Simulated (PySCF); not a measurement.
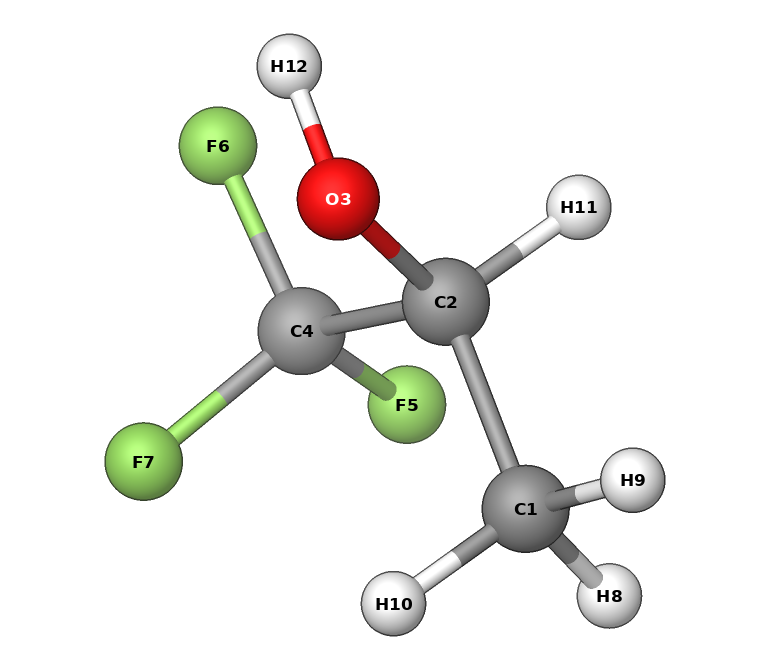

Computed geometry: PBE0-D3(BJ)/def2-SVP optimisation. No frequency run is at hand to confirm it as a minimum. Properties computed with delta-SCF UKS SCAN, pcX-2 on the ionised atom, pcseg-1 elsewhere, spin-free X2C (PySCF 2.14.0).

Give the core-electron binding energies (to vacuum) of C1 1s, C2 1s, O3 1s, C4 1s, F5 1s.

```csv
atom,level,binding energy (eV)
C1,1s,291.3
C2,1s,293.3
O3,1s,539.5
C4,1s,298.2
F5,1s,694.2
```

Time and hardware: the PySCF run behind this (12 atoms in its input) took 26 s on one thread (processor not recorded).
